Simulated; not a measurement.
# Cu2SnHgS4 (randomly packed cell, charge -2): how the settings move a single-point run

Aim: see which settings change the result for Cu2SnHgS4 (randomly packed cell, charge -2), by how much, and at what cost.

Method: reference: DFT PBE, plane waves, PAW, scalar-relativistic, collinear spin.

## 1. The starting structure

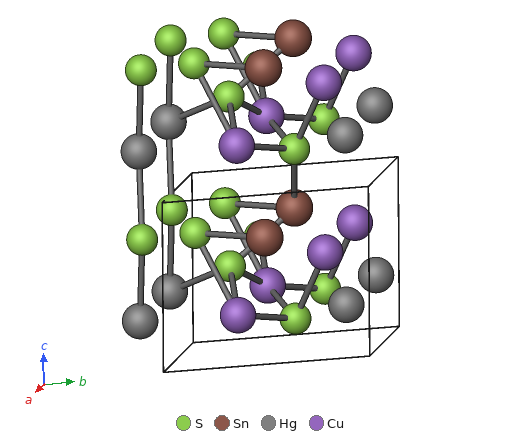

The starting structure, seen slightly off an axis (sulfur green, tin brown, mercury grey, copper purple). 2×1×2 cells are drawn. Atoms on the faces are drawn again on the opposite ones.

As a file:

```xyz
8
Lattice="4.8812 -0.5328 -0.2134 0.5184 6.4552 -0.4413 0.5438 0.9066 5.2751" Properties=species:S:1:pos:R:3 pbc="T T T"
S     0.7696    4.4059    1.1000
S     4.7950    0.5623    4.7203
S     0.6550    2.6643    3.0112
S     2.6869    1.9960    4.4327
Sn    4.3338    4.2763    4.1393
Hg    4.4652    6.4385    1.6962
Cu    2.0048    5.7950    3.1259
Cu    3.0942    2.9192    1.7462
```

## 2. Reference

Contents of input.yaml:

```yaml
crystal:
  lattice:
    - [4.881203, -0.532778, -0.213434]
    - [0.518427, 6.455225, -0.441293]
    - [0.543834, 0.906553, 5.275145]
  atoms:
    - { symbol: S, position: [0.059057, 0.650142, 0.26531] }
    - { symbol: S, position: [0.875423, 0.028386, 0.932608] }
    - { symbol: S, position: [0.03219, 0.331151, 0.599839] }
    - { symbol: S, position: [0.4293, 0.221586, 0.876214] }
    - { symbol: Sn, position: [0.727702, 0.601125, 0.864401] }
    - { symbol: Hg, position: [0.760124, 0.998934, 0.435871] }
    - { symbol: Cu, position: [0.248386, 0.823912, 0.671551] }
    - { symbol: Cu, position: [0.543477, 0.442302, 0.390014] }
kpoints:
  mp_grid: { grid: [4, 3, 4], shift: [0.5, 0.0, 0.5] }
magnetization:
  spin_polarized: true
scf:
  occupations: { method: fermi_dirac, width: 0.0303 }
hamiltonian:
  pseudopotentials: { kind: paw }
  xc: pbe
total_charge: -2
basis:
  ecutwfc: 420
output:
  forces: true
  stress: true
  eigenvalues: true
```

Run with:

```sh
> dft run input.yaml --threads 1 --pin off --max-ram 2560MiB --backend cpu --events-out ev --progress --plain --runs-dir out
```

Output, cut to the lines that bear on the results:

```text
Warning: RAYON_NUM_THREADS=1 ignored (pool sized by the plan → 1); use --threads N
[...]
Pseudopotentials: kind: paw
Pseudopotential: S, paw, valence charge 6, recommended cutoff 420 eV (normal), S.paw
Pseudopotential: Sn, paw, valence charge 14, recommended cutoff 420 eV (normal), Sn.paw
Pseudopotential: Hg, paw, valence charge 20, recommended cutoff 420 eV (normal), Hg.paw
Pseudopotential: Cu, paw, valence charge 19, recommended cutoff 420 eV (normal), Cu.paw
Functional definition: PBE
[...]
Crystal: 8 atoms, lattice volume = 170.403 Å³
Basis set: ecut = 420 eV, 3323 PW (Γ), exchange–correlation on 72×90×72 points (8 copies of the dense FFT grid, shifted against one another)
Bands: 59, of which v1, the nominal top of the filled ones, is band 49 counted from 1 (48 counted from 0)
Symmetry: 1 space group operations
Space group: P1 (ITA 1), of the structure as read, at distance tolerance 5.5e-5 Å
k-points: 24 of 48 (time reversal used)
[...]
SCF iter   1: F=—  HF=-36703.282162 eV  |F-HF|=—  |Δ(HF+E_count)|=         —  Δρ=3.24e-1 (↑3.24e-1 ↓3.24e-1)  dr2=6.20e2  dr2_m=0.00e0  M=0.000 μB ∫|m|=0.000 μB  β_m=0.30  ethr=3.10e-3  ⟨swp⟩=7.9  Hψ=5634  notcnv=0
[...]
spin=Collinear: Kerker preconditioning applied to the charge; magnetization (m = ρ↑ − ρ↓) channel mixes plain (no charge-response kernel on spin).
[...]
SCF iter  22: F=-36674.563686 eV  HF=-36674.563686 eV  |F-HF|=7.65e-9  |Δ(HF+E_count)|=   2.66e-9  Δρ=1.23e-6 (↑1.23e-6 ↓1.23e-6)  dr2=1.62e-8  dr2_m=0.00e0  M=0.000 μB ∫|m|=0.000 μB  ethr=4.40e-11  ⟨swp⟩=2.0  Hψ=3741  notcnv=0
[...]
SCF converged after 22 iterations
an eigenvalue changed by more than its tolerance at an iteration that met the thresholds in force, so the SCF went on 1 time: the last check found none over its tolerance
Magnetization: 0.0000 μB (49.0000 up, 49.0000 down)
Absolute magnetization: 0.0000 μB (∫|ρ↑−ρ↓|)
Spin contamination: 0.0000 ħ² per cell (⟨S²⟩ above its minimum at these occupations)
Per-site moments (μB) at R_I (Å): [(0.0, 1.067639935828017), (0.0, 1.0583169497173548), (0.0, 1.0593963168237346), (0.0, 1.0583169497173548), (0.0, 1.152537422071767), (0.0, 1.1258226470160486), (0.0, 1.123726816990224), (0.0, 1.1383070513246183)]
Free energy (F): -36674.563686 eV
[...]
E sigma→0 (E₀):  -36674.557895 eV
Entropy (-TS):   -0.011582 eV (-1.448 meV/atom)
Fermi energy:    9.207845 eV
[...]
--- Forces (eV/Å), atoms counted from 1 ---
  atom   1  S      0.89241362    -0.42113201     0.16616448
  atom   2  S     -0.09148272    -0.20375382     0.37611332
  atom   3  S      0.28853289     0.55693648    -0.22304840
  atom   4  S      0.51314254     0.10122610     0.10936959
  atom   5  Sn    -0.54045350     0.13523390    -0.02913587
  atom   6  Hg    -1.07579178    -0.15748325    -0.42140253
  atom   7  Cu     0.11875182    -0.02033926    -0.06886342
  atom   8  Cu    -0.10509954     0.00933710     0.09077250
[...]
--- Stress (GPa, compression-positive) ---
       -1.639899       1.467358       0.562371
        1.467358       0.111651      -1.068185
        0.562371      -1.068186       1.145437
  P = ⅓ Tr σ = -0.1276 GPa (-1.276 kbar)
--- Band table (eV; the first three rows and the last of 48) ---
[...]
```

Wall time 73 s (1 thread of Intel Xeon Platinum 8259CL at 2.50GHz (Skylake/Cascade Lake), shared host); peak memory 0.72 GiB.

## 3. Changed: dr2_threshold 1.0e-11

Edit input.yaml of step 2 so:

```diff
@@ -20,2 +20,3 @@
   occupations: { method: fermi_dirac, width: 0.0303 }
+  convergence: { dr2_threshold: 1.0e-11 }
 hamiltonian:
```

Run with:

```sh
> dft run input.yaml --threads 1 --pin off --max-ram 2560MiB --backend cpu --events-out ev --progress --plain --runs-dir out
```

Output, cut to the lines that bear on the results:

```text
Warning: RAYON_NUM_THREADS=1 ignored (pool sized by the plan → 1); use --threads N
[...]
[... 6 set-up lines as earlier in the session ...]
[...]
Crystal: 8 atoms, lattice volume = 170.403 Å³
Basis set: ecut = 420 eV, 3323 PW (Γ), exchange–correlation on 72×90×72 points (8 copies of the dense FFT grid, shifted against one another)
Bands: 59, of which v1, the nominal top of the filled ones, is band 49 counted from 1 (48 counted from 0)
[... 2 set-up lines as earlier in the session ...]
[...]
Free energy (F): -36674.563686 eV
[...]
E sigma→0 (E₀):  -36674.557895 eV
Entropy (-TS):   -0.011582 eV (-1.448 meV/atom)
Fermi energy:    9.207837 eV
[...]
--- Forces (eV/Å), atoms counted from 1 ---
  atom   1  S      0.89241691    -0.42114240     0.16616849
  atom   2  S     -0.09147407    -0.20376978     0.37610515
  atom   3  S      0.28850426     0.55693530    -0.22305736
  atom   4  S      0.51314450     0.10123583     0.10937734
  atom   5  Sn    -0.54045779     0.13523718    -0.02914020
  atom   6  Hg    -1.07578932    -0.15748747    -0.42139744
  atom   7  Cu     0.11874741    -0.02035755    -0.06883808
  atom   8  Cu    -0.10509271     0.00934801     0.09077937
[...]
--- Stress (GPa, compression-positive) ---
       -1.640498       1.467429       0.562378
        1.467429       0.110935      -1.068229
        0.562378      -1.068229       1.144931
  P = ⅓ Tr σ = -0.1282 GPa (-1.282 kbar)
--- Band table (eV; the first three rows and the last of 48) ---
[...]
```

Wall time 1.8 min (1 thread of Intel Xeon Platinum 8259CL at 2.50GHz (Skylake/Cascade Lake), shared host); peak memory 0.71 GiB.

Same state: the changed convergence setting leaves the energy within 0.5 meV/atom. Cost: 28 SCF cycles against 22, 1.8 min against 73 s.

## 4. Variant: symmetry.detect false, ecutwfc 58.8 Ry

Edit input.yaml of step 2 so:

```diff
@@ -14,2 +14,3 @@
     - { symbol: Cu, position: [0.543477, 0.442302, 0.390014] }
+  symmetry: { detect: false }
 kpoints:
@@ -25,3 +26,3 @@
 basis:
-  ecutwfc: 420
+  ecutwfc: "58.8 Ry"
 output:
```

Run with:

```sh
> dft run input.yaml --threads 1 --pin off --max-ram 2560MiB --backend cpu --events-out ev --progress --plain --runs-dir out
```

Output, cut to the lines that bear on the results:

```text
Warning: RAYON_NUM_THREADS=1 ignored (pool sized by the plan → 1); use --threads N
[...]
[... 6 set-up lines as earlier in the session ...]
[...]
Crystal: 8 atoms, lattice volume = 170.403 Å³
Basis set: ecut = 800.0147556320471 eV, 8781 PW (Γ), exchange–correlation on 96×120×100 points (8 copies of the dense FFT grid, shifted against one another)
Bands: 59, of which v1, the nominal top of the filled ones, is band 49 counted from 1 (48 counted from 0)
[... 1 set-up line as earlier in the session ...]
k-points: 24 of 48 (time reversal used)
[...]
Free energy (F): -36674.576088 eV
[...]
E sigma→0 (E₀):  -36674.570299 eV
Entropy (-TS):   -0.011578 eV (-1.447 meV/atom)
Fermi energy:    9.207288 eV
[...]
--- Forces (eV/Å), atoms counted from 1 ---
  atom   1  S      0.89205399    -0.42129481     0.16613410
  atom   2  S     -0.09167432    -0.20451298     0.37602019
  atom   3  S      0.28795775     0.55733290    -0.22310955
  atom   4  S      0.51367190     0.10180140     0.10897535
  atom   5  Sn    -0.53970556     0.13500698    -0.02927236
  atom   6  Hg    -1.07546393    -0.15739058    -0.42127743
  atom   7  Cu     0.11826574    -0.02011282    -0.06890897
  atom   8  Cu    -0.10509193     0.00919004     0.09141230
[...]
--- Stress (GPa, compression-positive) ---
       -1.646396       1.466047       0.562136
        1.466047       0.104149      -1.069156
        0.562136      -1.069156       1.139706
  P = ⅓ Tr σ = -0.1342 GPa (-1.342 kbar)
--- Band table (eV; the first three rows and the last of 48) ---
[...]
```

Run time: 2.7 min. Hardware: 1 thread of Intel Xeon Platinum 8259CL at 2.50GHz (Skylake/Cascade Lake), shared host; peak memory 1.3 GiB.

Changing the use of symmetry and cutoff moves the energy by -1.6 meV/atom. More plane waves (800.015 against 420 eV) lower the energy, so the reference carries about that much basis error. Cost: 2.7 min against 73 s.

## 5. Side by side

| run | ending | energy change | pressure (GPa) | gap (eV) | force (eV/Å) | cycles | time |
| --- | --- | --- | --- | --- | --- | --- | --- |
| reference | converged | 0 | -0.1 | 0.00 | 1.17 | 22 | 73 s |
| 1: dr2_threshold 1.0e-11 | converged | 0.0 meV/atom | -0.1 | 0.00 | 1.17 | 28 | 1.8 min |
| 2: symmetry.detect false, ecutwfc 58.8 Ry | converged | -1.6 meV/atom | -0.1 | 0.00 | 1.17 | 22 | 2.7 min |

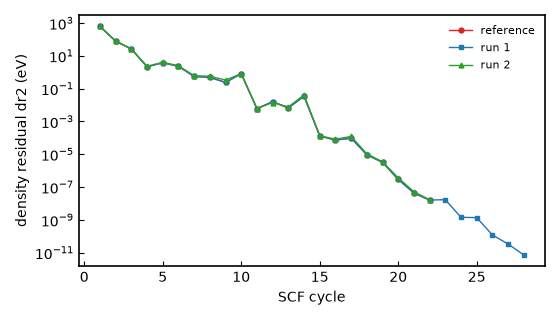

Residual by cycle in the longest SCF loop of each run; runs are numbered as in the table.

Of the converged runs whose energies compare with the reference's, «symmetry.detect false, ecutwfc 58.8 Ry» moves the energy most (-1.6 meV/atom) and «dr2_threshold 1.0e-11» least (0.0 meV/atom).

The reference is no final answer either: its mesh is coarse for a cell with so small a gap or none; the charged cell sits in a uniform background, which enters energy and pressure; the structure is made up and not relaxed.
